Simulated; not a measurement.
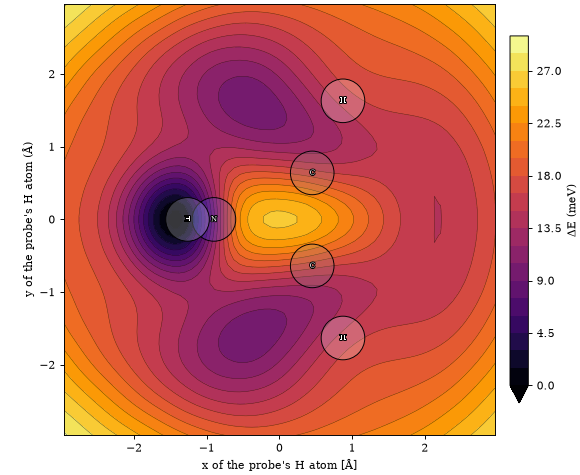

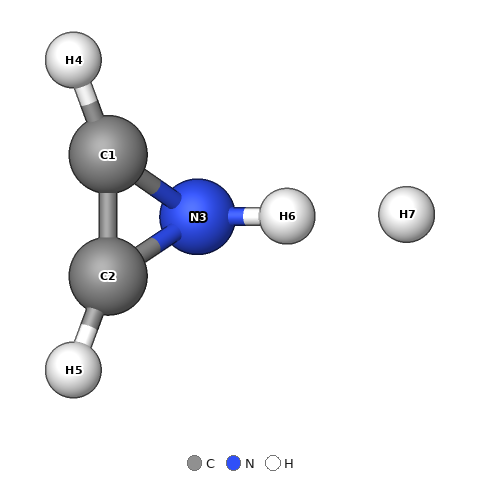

Energy landscape of C₂H₃N (SMILES C1=CN1) with the probe H. The probe is moved over a plane parallel to the molecule's main plane, 2.66 Å above it. The first coordinate is: x of the probe's H atom; the second: y of the probe's H atom. Nothing is relaxed (molecule and probe rigid). The scan uses a 19 × 19 grid; 190 points were computed and 171 follow by symmetry. Points are written as (first, second). Energies: meV, counted from the lowest grid point. Method: UKS PBE0-D4/def2-SVPD.

Drawn: filled contours, labelled circles for the molecule's atoms, projected on the plane. Between grid points the surface is interpolated. The second picture is the structure at the lowest point.

Question: Where are the wells?

Answer: The lowest grid point is at (−1.32 Å, 0.00 Å) [nearest 1 H at 1.70 Å]. The bottom of the well lies between grid points, at about (−1.43 Å, 0.00 Å), about 0.54 meV lower on the interpolated surface. A higher local minimum lies near (−0.33 Å, −1.65 Å) [nearest 1 H at 2.55 Å] (9.5 meV above the lowest at that grid point). The highest grid point, (−2.97 Å, −2.97 Å) [nearest 1 H at 3.82 Å], lies 28.7 meV above the lowest. On the interpolated surface the easiest way out of the lowest well to the well at (−0.33 Å, −1.65 Å) [nearest 1 H at 2.55 Å] passes a barrier of about 14 meV, counted from the interpolated bottom of the well. Fitted over the points near the minimum, the curvatures are about 0.073 and 0.096 eV/Å² along the soft and the stiff direction.

The whole map (190 points run) took 12 min on 1 thread of Arm Neoverse V2 (shared host).
